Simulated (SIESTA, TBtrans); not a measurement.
**6 layers of LiF(001) between Fe(100) leads (relaxed at zero bias, lead layers held): electron transport**

Which level of theory is enough for the transmission of 6 layers of LiF(001) between Fe(100) leads (relaxed at zero bias, lead layers held)? The current runs along the third cell vector; the first and last atoms are layers of the leads.

Main program and level: SIESTA 5.4.2 and TBtrans 5.4.2; PBE, numerical atomic orbitals (DZP), PseudoDojo norm-conserving files converted to PSML; other levels are named step by step, in the first sound run; inputs show where later runs differ.

**1. The structure**

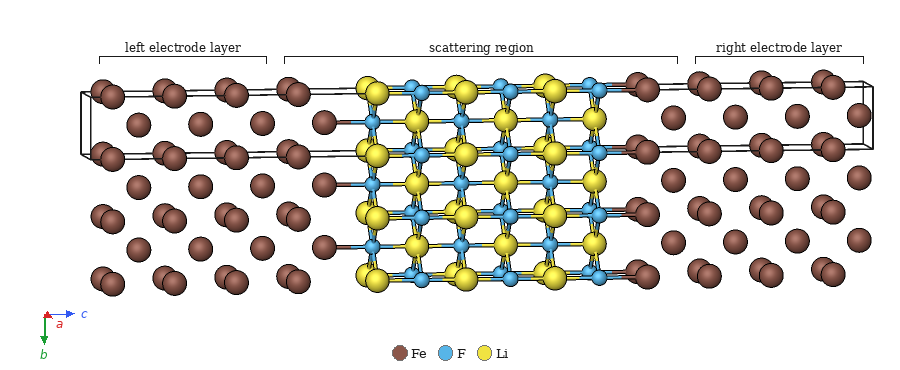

The cell as given, from the side, with the c axis across the page (iron brown, fluorine blue, lithium yellow). 1×3×1 cells are drawn. Some periodic images of atoms are drawn too.

The cell holds 28 atoms: 16 Fe, 6 F and 6 Li. Cell: a = 2.830 Å, b = 2.830 Å, c = 35.775 Å, α = 90.0°, β = 90.0°, γ = 90.0°. Regions: left electrode layer, 6 atoms (6 Fe); scattering region, 16 atoms (4 Fe, 6 F and 6 Li); right electrode layer, 6 atoms (6 Fe). The structure's axis is c.

**2. Relaxation with the leads held**

Contact distances set the coupling to the leads, so they are relaxed before any transport step; the lead layers are held so that they stay copies of the electrode cell.

Input file RELAX.fdf:

```
SystemLabel RELAX
NumberOfAtoms 28
NumberOfSpecies 3
%block ChemicalSpeciesLabel
  1 26 Fe
  2 9 F
  3 3 Li
%endblock ChemicalSpeciesLabel
LatticeConstant 1.0 Ang
%block LatticeVectors
  2.830000 0.000000 0.000000
  0.000000 2.830000 0.000000
  0.000000 0.000000 35.775000
%endblock LatticeVectors
AtomicCoordinatesFormat Ang
%block AtomicCoordinatesAndAtomicSpecies
  0.000000 0.000000 0.707500 1
  1.415000 1.415000 2.122500 1
  0.000000 0.000000 3.537500 1
  1.415000 1.415000 4.952500 1
  0.000000 0.000000 6.367500 1
  1.415000 1.415000 7.782500 1
  0.000000 0.000000 9.197500 1
  1.415000 1.415000 10.612500 1
  1.415000 1.415000 12.812500 2
  0.000000 0.000000 12.812500 3
  0.000000 0.000000 14.842500 2
  1.415000 1.415000 14.842500 3
  1.415000 1.415000 16.872500 2
  0.000000 0.000000 16.872500 3
  0.000000 0.000000 18.902500 2
  1.415000 1.415000 18.902500 3
  1.415000 1.415000 20.932500 2
  0.000000 0.000000 20.932500 3
  0.000000 0.000000 22.962500 2
  1.415000 1.415000 22.962500 3
  0.000000 0.000000 25.162500 1
  1.415000 1.415000 26.577500 1
  0.000000 0.000000 27.992500 1
  1.415000 1.415000 29.407500 1
  0.000000 0.000000 30.822500 1
  1.415000 1.415000 32.237500 1
  0.000000 0.000000 33.652500 1
  1.415000 1.415000 35.067500 1
%endblock AtomicCoordinatesAndAtomicSpecies
%block DM.InitSpin
  1 2.50
  2 2.50
  3 2.50
  4 2.50
  5 2.50
  6 2.50
  7 2.50
  8 2.50
  21 2.50
  22 2.50
  23 2.50
  24 2.50
  25 2.50
  26 2.50
  27 2.50
  28 2.50
%endblock DM.InitSpin
XC.Functional GGA
XC.Authors PBE
PAO.BasisSize DZP
PAO.EnergyShift 0.01 Ry
PAO.SplitNorm 0.15
Mesh.Cutoff 200 Ry
ElectronicTemperature 1200 K
Spin polarized
MaxSCFIterations 100
SCF.MustConverge false
SCF.DM.Tolerance 0.001
SCF.H.Tolerance 0.01 eV
SCF.Mixer.Method Pulay
SCF.Mixer.Weight 0.1
SCF.Mixer.History 8
WriteMullikenPop 1
PAO.Polarization.NonPerturbative true
%block kgrid.MonkhorstPack
  4 0 0 0.0
  0 4 0 0.0
  0 0 1 0.0
%endblock kgrid.MonkhorstPack
Diag.ParallelOverK true
MD.TypeOfRun Broyden
MD.Steps 14
MD.MaxForceTol 0.1 eV/Ang
MD.MaxDispl 0.15 Ang
Geometry.Must.Converge false
WriteForces true
WriteMDXmol true
%block Geometry.Constraints
  atom [1 -- 6]
  atom [23 -- 28]
%endblock Geometry.Constraints
```

The run is started by

```console
$ OMP_NUM_THREADS=1 mpirun -n 4 siesta RELAX.fdf > relax.out
```

Output:

```text
[set-up: chosen lines alone; mixer, timer, moment and ruler lines and repeats of a warning are left out throughout]
                           *  WELCOME TO SIESTA  *
reinit: Reading from file RELAX.fdf
reinit: System Label: RELAX
Semicore shell(s) with  8 electrons included in the valence for Fe
Semicore shell(s) with  2 electrons included in the valence for Li
%block PAO.Basis                 # Define Basis set
# WARNING: This information might be incomplete!
Fe                    5                    # Species label, number of l-shells
 n=3   0   1                         # n, l, Nzeta
   2.379
   1.000
 n=4   0   2                         # n, l, Nzeta
   6.575      4.796
   1.000      1.000
 n=3   1   1                         # n, l, Nzeta
   2.635
   1.000
 n=4   1   1                         # n, l, Nzeta
   6.575
   1.000
 n=3   2   2                         # n, l, Nzeta
   4.098      2.575
   1.000      1.000
F                     3                    # Species label, number of l-shells
 n=2   0   2                         # n, l, Nzeta
   3.215      2.050
   1.000      1.000
 n=2   1   2                         # n, l, Nzeta
   3.929      2.489
   1.000      1.000
 n=3   2   1                         # n, l, Nzeta
   3.929
   1.000
Li                    3                    # Species label, number of l-shells
 n=1   0   1                         # n, l, Nzeta
   2.447
   1.000
 n=2   0   2                         # n, l, Nzeta
   8.986      6.783
   1.000      1.000
 n=2   1   1                         # n, l, Nzeta
   8.986
   1.000
%endblock PAO.Basis
siesta: System type = bulk
initatomlists: Number of atoms, orbitals, and projectors:     28   418   414
redata: Spin configuration                          = collinear
redata: Mesh Cutoff                                 =   200.0000 Ry
redata: Max. number of SCF Iter                     =      100
Total number of electrons:   316.000000
siesta: k-grid: Number of k-points = 11
  [ 1 -- 6 ]
  [ 23 -- 28 ]
                        Begin Broyden opt. move =      0
Attempting to read DM from file... Failed...
InitMesh: MESH = 30 x 30 x 320 = 288000
InitMesh: Mesh cutoff (required, used) =   200.000   221.127 Ry
[...]
iscf     Eharris(eV)        E_KS(eV)     FreeEng(eV)     dDmax    Ef(eV) dHmax(eV)
   scf:    1   -59031.329400   -59547.460578   -59548.254345  0.509507 -2.343833115.213972
   scf:    2   149668.177481     8043.516657     8042.961253  1.037946 -5.035572**********
   scf:    3   -30870.288877   -57174.601794   -57175.431970  1.029756 -3.242636520.211477
   scf:    4   -59720.413936   -59672.236205   -59672.927330  0.543576 -3.327196 62.350626
   scf:    5   -59688.195589   -59736.429191   -59737.085240  0.191709 -3.398686 30.746756
   scf:    6   -59710.286158   -59747.324633   -59748.016965  0.231669 -4.003958 27.524010
   scf:    7   -59754.225151   -59766.195809   -59766.852332  0.218133 -4.346339 10.584913
   scf:    8   -59767.105660   -59768.396825   -59769.047977  0.040258 -4.494927 14.626286
   scf:    9   -59754.320557   -59765.074503   -59765.723696  0.026242 -4.511093 25.734388
   scf:   10   -59769.577341   -59769.737567   -59770.375461  0.025478 -4.627203  8.361569
   scf:   11   -59770.867634   -59770.904608   -59771.533224  0.023706 -4.757644  3.629756
   scf:   12   -59770.079569   -59770.626822   -59771.254253  0.013871 -4.718500  5.228955
[... 192 or more further cycles, with the geometry moves between them ...]
   scf:   24   -59771.514623   -59771.516493   -59772.125732  0.001634 -5.339182  0.172308
   scf:   25   -59771.516658   -59771.517097   -59772.126481  0.000832 -5.336070  0.083200
   scf:   26   -59771.516588   -59771.517070   -59772.126352  0.000533 -5.335706  0.130993
   scf:   27   -59771.516693   -59771.517116   -59772.126480  0.000670 -5.336149  0.058896
   scf:   28   -59771.517311   -59771.517286   -59772.126585  0.000392 -5.336966  0.049263
   scf:   29   -59771.517284   -59771.517299   -59772.126603  0.000061 -5.336808  0.025157
   scf:   30   -59771.517251   -59771.517282   -59772.126614  0.000098 -5.336404  0.021970
   scf:   31   -59771.516385   -59771.516987   -59772.126381  0.000319 -5.335824  0.128489
   scf:   32   -59771.517314   -59771.517291   -59772.126623  0.000356 -5.336453  0.020465
   scf:   33   -59771.517253   -59771.517276   -59772.126629  0.000131 -5.336440  0.020315
   scf:   34   -59771.517303   -59771.517298   -59772.126623  0.000073 -5.336441  0.021383
   scf:   35   -59771.517231   -59771.517268   -59772.126635  0.000078 -5.336370  0.007913
SCF Convergence by DM+H criterion
max |DM_out - DM_in|         :     0.0000778601
max |H_out - H_in|      (eV) :     0.0079134568
SCF cycle converged after 35 iterations
[...]
siesta: E_KS(eV) =           -59771.5173
[...]
Max    0.046569    constrained
[...]
outcoor: Relaxed atomic coordinates (Ang):
[...]
siesta: Final energy (eV):
siesta:  Band Struct. =  -10946.549093
siesta:       Kinetic =   28639.274663
siesta:       Hartree =  115071.415751
siesta:         Edftu =       0.000000
siesta:       Eso     =       0.000000
siesta:    Ext. field =       0.000000
siesta:         Exch. =   -8455.157647
siesta:         Corr. =    -484.852783
siesta:     Bulk bias =       0.000000
siesta:   Exch.-corr. =   -8940.010430
siesta:  Ion-electron = -260565.950935
siesta:       Ion-ion =   66023.753683
siesta:       Ekinion =       0.000000
siesta: D3 dispersion =       0.000000
siesta:         Total =  -59771.517268
siesta:         Fermi =      -5.336370
siesta: Atomic forces (eV/Ang):
siesta:      1    0.000000   -0.000000   -0.034116
siesta:      2   -0.000000    0.000000    0.042210
siesta:      3    0.000000   -0.000000   -0.012531
siesta:      4   -0.000000   -0.000000   -0.000325
siesta:      5   -0.000000   -0.000000   -0.244370
siesta:      6   -0.000000    0.000000   -0.208630
siesta:      7    0.000001   -0.000001   -0.023289
siesta:      8    0.000000    0.000001    0.045889
siesta:      9    0.000000    0.000000   -0.009945
siesta:     10   -0.000000   -0.000000   -0.008843
siesta:     11   -0.000000    0.000000    0.019171
siesta:     12    0.000000   -0.000000    0.017632
siesta:     13   -0.000000   -0.000000    0.007868
siesta:     14   -0.000000   -0.000000    0.002644
siesta:     15   -0.000000    0.000000   -0.007333
siesta:     16    0.000000   -0.000000   -0.002838
siesta:     17   -0.000000   -0.000000   -0.018669
siesta:     18   -0.000000    0.000000   -0.017973
siesta:     19   -0.000000    0.000000    0.010008
siesta:     20    0.000000   -0.000000    0.008633
siesta:     21   -0.000000    0.000001   -0.046569
siesta:     22   -0.000000    0.000000    0.025277
siesta:     23    0.000000    0.000000    0.208018
siesta:     24    0.000000   -0.000000    0.244209
siesta:     25   -0.000000   -0.000000   -0.000221
siesta:     26    0.000000   -0.000000    0.012070
siesta:     27   -0.000000    0.000000   -0.041934
siesta:     28    0.000000   -0.000000    0.034424
siesta: ----------------------------------------
siesta:    Tot   -0.000000    0.000001    0.000467
[...]
WARNING: BASIS_ENTHALPY and BASIS_HARRIS_ENTHALPY files are deprecated. They will be removed in future releases.
[...]
Mulliken Atomic Populations:
Atom #   charge [q] valence [e]      Sz [e]  Species
     1    -0.000445   16.000445    2.200572  Fe
     2     0.000550   15.999450    2.204155  Fe
     3    -0.002118   16.002118    2.188875  Fe
     4     0.001160   15.998840    2.197634  Fe
     5    -0.009384   16.009384    2.175525  Fe
     6     0.033007   15.966993    2.382559  Fe
     7    -0.190273   16.190273    2.277106  Fe
     8     0.334125   15.665875    2.982614  Fe
     9    -0.341767    7.341767    0.022661  F
    10     0.160284    2.839716   -0.045845  Li
    11    -0.398976    7.398976    0.000397  F
    12     0.420105    2.579895    0.005567  Li
    13    -0.401456    7.401456    0.000006  F
    14     0.395202    2.604798    0.000957  Li
    15    -0.401459    7.401459    0.000006  F
    16     0.395201    2.604799    0.000957  Li
    17    -0.398975    7.398975    0.000398  F
    18     0.420107    2.579893    0.005565  Li
    19    -0.341751    7.341751    0.022667  F
    20     0.160385    2.839615   -0.045835  Li
    21     0.334259   15.665741    2.982783  Fe
    22    -0.190517   16.190517    2.276067  Fe
    23     0.032976   15.967024    2.382297  Fe
    24    -0.009358   16.009358    2.175028  Fe
    25     0.001282   15.998718    2.197305  Fe
    26    -0.002072   16.002072    2.189804  Fe
    27     0.000420   15.999580    2.204213  Fe
    28    -0.000513   16.000513    2.200654  Fe
-------------------------------------------
 Total     0.000000               37.184693
[...]
Job completed
Job completed
```

Elapsed: 11 min, on 4 MPI ranks of Arm Neoverse V2, shared host; peak memory 1.2 GiB.

Step by step:

```
step  energy less that of the first step (eV)
   1                                   0.0000
   2                                  -0.0385
   3                                  -0.0654
   4                                  -0.0677
   5                                  -0.0685
```

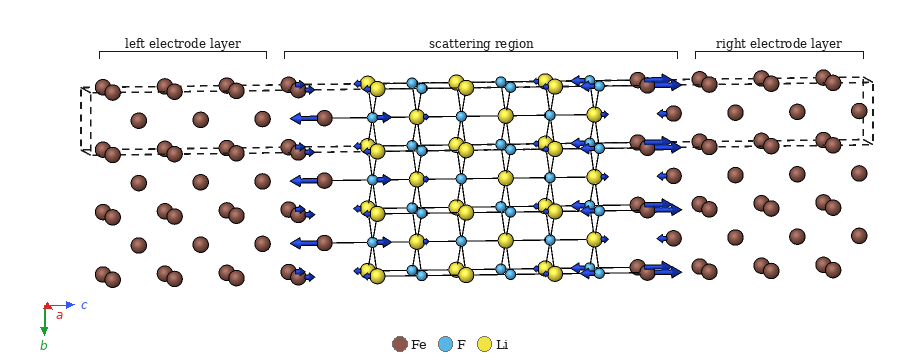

Displacements in the relaxation, exaggerated; the longest in the cell stands for 0.06 Å. 1×3×1 cells are drawn. Some periodic images of atoms are drawn too.

The atoms that moved most (Å):

| atom | dx | dy | dz | length |
| --- | --- | --- | --- | --- |
| Fe21 | 0.000 | 0.000 | 0.060 | 0.060 |
| Fe8 | 0.000 | 0.000 | -0.060 | 0.060 |
| F9 | 0.000 | 0.000 | 0.033 | 0.033 |
| F19 | 0.000 | 0.000 | -0.033 | 0.033 |
| Fe22 | 0.000 | 0.000 | -0.022 | 0.022 |
| Fe7 | 0.000 | 0.000 | 0.022 | 0.022 |
| Li10 | 0.000 | 0.000 | -0.017 | 0.017 |
| Li20 | 0.000 | 0.000 | 0.017 | 0.017 |

Final coordinates:

```xyz
28
Lattice="2.8300 0.0000 0.0000 0.0000 2.8300 0.0000 0.0000 0.0000 35.7750" Properties=species:S:1:pos:R:3 pbc="T T T"
Fe    0.0000    0.0000    0.7075
Fe    1.4150    1.4150    2.1225
Fe    0.0000    0.0000    3.5375
Fe    1.4150    1.4150    4.9525
Fe    0.0000    0.0000    6.3675
Fe    1.4150    1.4150    7.7825
Fe    0.0000    0.0000    9.2197
Fe    1.4150    1.4150   10.5522
F     1.4150    1.4150   12.8453
Li    0.0000    0.0000   12.7955
F     0.0000    0.0000   14.8468
Li    1.4150    1.4150   14.8556
F     1.4150    1.4150   16.8739
Li    0.0000    0.0000   16.8724
F     0.0000    0.0000   18.9012
Li    1.4150    1.4150   18.9025
F     1.4150    1.4150   20.9283
Li    0.0000    0.0000   20.9193
F     0.0000    0.0000   22.9298
Li    1.4150    1.4150   22.9795
Fe    0.0000    0.0000   25.2228
Fe    1.4150    1.4150   26.5550
Fe    0.0000    0.0000   27.9925
Fe    1.4150    1.4150   29.4075
Fe    0.0000    0.0000   30.8225
Fe    1.4150    1.4150   32.2375
Fe    0.0000    0.0000   33.6525
Fe    1.4150    1.4150   35.0675
```

Numbers from this step:

* free energy: -59772.1266 eV
* Fermi energy: -5.336 eV
* orbitals: 418
* largest force component on a free atom: 0.04657 eV/Å
* geometry steps: 6

Mulliken moment by element, in μB:

```
element  atoms   mean  spread (r.m.s.)  least  largest
     Fe     16   2.33             0.26   2.17     2.98
      F      6   0.01             0.01   0.00     0.02
     Li      6  -0.01             0.02  -0.05     0.01
```

The atoms farthest from the mean of their element:

```csv
atom,"x, y, z (Å)",Mulliken moment (μB)
Fe21,"0.00, 0.00, 25.22",2.98
Fe8,"1.42, 1.42, 10.55",2.98
Fe24,"1.42, 1.42, 29.41",2.17
Fe5,"0.00, 0.00, 6.37",2.17
Fe3,"0.00, 0.00, 3.54",2.19
Fe26,"1.42, 1.42, 32.24",2.19
Fe25,"0.00, 0.00, 30.82",2.20
Fe4,"1.42, 1.42, 4.95",2.20
```

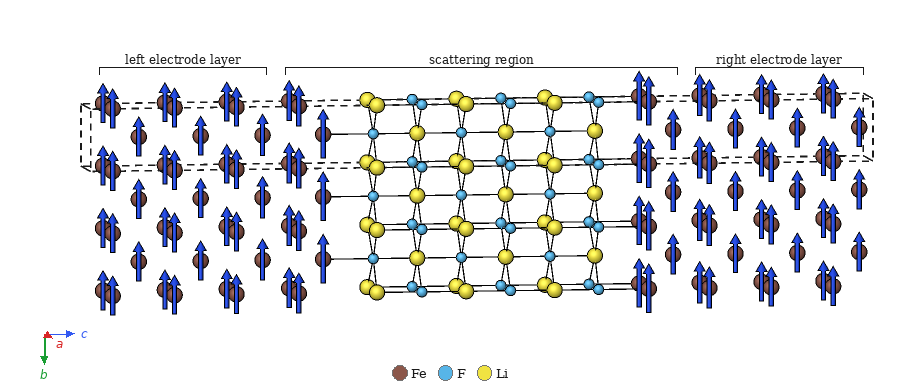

Mulliken moment as arrows, the longest 2.98 μB. Up and down stand for the sign. Arrows give size and sign along the axis of quantisation, drawn up and down the page. 1×3×1 cells are drawn. Some periodic images of atoms are drawn too.

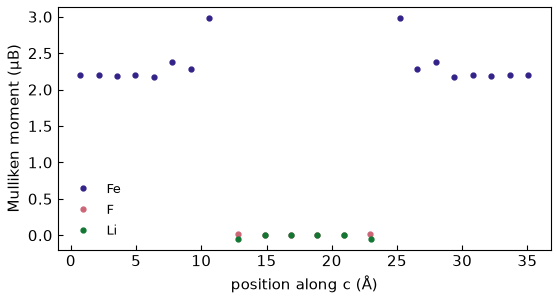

Mulliken moment along the cell.

The path lists 5 of the run's 6 geometries; the energy of the last one is missing from the table. From the first geometry to the last the energy changes by -0.0738 eV.

[end of part 1 of 5]

[Logs are printed without paths, hosts, clocks, repeated set-up lines and the standing remarks that a program may print on its own settings, such as how far it seeks lower states.]

[Hosts, paths, dates, database ids (printed as entryN), source tags and the programs' standing remarks are cut or masked in the printed files.]

[The hand estimate by Mott's formula is printed only where it lies within 25 % of the full integral.]
